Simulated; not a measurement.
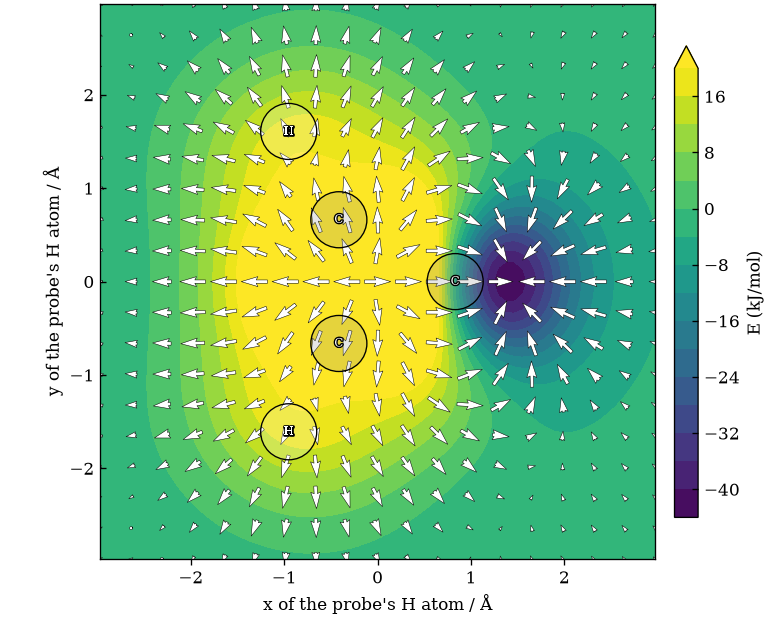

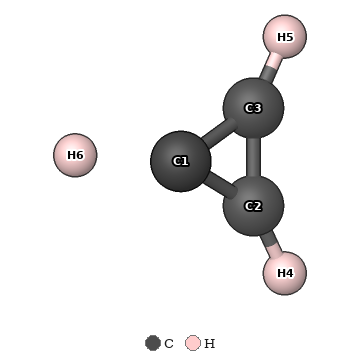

Energy landscape of C₃H₂ (SMILES C1=CC=1) with the probe H. 
- The probe is moved over a plane parallel to the molecule's main plane, 1.70 Å above it.
- The first coordinate is: x of the probe's H atom; the second: y of the probe's H atom.
- Nothing is relaxed (molecule and probe rigid).
- The grid has 19 × 19 points; 190 points were computed and 171 follow by symmetry.
- Points are written as (first, second).
- Energies are in kJ/mol, from molecule and probe far apart, each relaxed in its own basis (no counterpoise correction).
- The calculation used an electronic-structure code, UKS CAM-B3LYP-D4/def2-SVPD.

The picture shows filled contours, arrows along the force (downhill), their lengths compressed, labelled circles for the molecule's atoms, projected on the plane, one colour for all values above the top of the scale. Between grid points the surface is interpolated. The second picture is the structure at the lowest point.

### Where are the wells?

The lowest grid point is at (1.32 Å, 0.00 Å) [nearest 1 C at 1.77 Å], −42 kJ/mol from molecule and probe far apart, each relaxed in its own basis (no counterpoise correction). No other kind of well shows on this grid. The highest grid point, (0.00 Å, 0.00 Å) [nearest 3 C at 1.88 Å], lies 129 kJ/mol above the lowest. Fitted over the points near the minimum, the curvatures are about 1.4 and 2.2 eV/Å² along the soft and the stiff direction.

Grid values (kJ/mol):

```tsv
y of the probe's H atom ↓, x of the probe's H atom →	−2.64	−1.98	−1.32	−0.66	0.00	0.66	1.32	1.98	2.64
2.64	−2	−1	1	2	1	−1	−2	−2	−2
1.98	−1	2	10	13	9	3	−2	−3	−3
1.32	−1	5	17	20	19	12	−2	−5	−4
0.66	−1	6	21	33	44	19	−20	−14	−6
0.00	−1	7	28	64	87	19	−42	−24	−7
−0.66	−1	6	21	33	44	19	−20	−14	−6
−1.32	−1	5	17	20	19	12	−2	−5	−4
−1.98	−1	2	10	13	9	3	−2	−3	−3
−2.64	−2	−1	1	2	1	−1	−2	−2	−2
```

The table holds every second grid line.

The input of one point:

```yaml
crystal:
  periodic: [false, false, false]
  atoms:
    - { symbol: C, position_ang: [0.83023, 0.0, 0.0] }
    - { symbol: C, position_ang: [-0.415115, -0.662449, 0.0] }
    - { symbol: C, position_ang: [-0.415115, 0.662449, 0.0] }
    - { symbol: H, position_ang: [-0.952216, -1.607898, -1.0e-06] }
    - { symbol: H, position_ang: [-0.952216, 1.607898, -1.0e-06] }
    - { symbol: H, position_ang: [1.32, 0.0, 1.7] }
magnetization:
  spin_polarized: true
  initial_magnetization: 1
basis:
  gaussian: { orbitals: def2-SVPD }
hamiltonian:
  xc: { name: CAM-B3LYP }
  dispersion: d4
output:
  forces: true
```

The whole map (190 points run) took 18 min on 1 thread of Arm Neoverse N1, on a shared host.
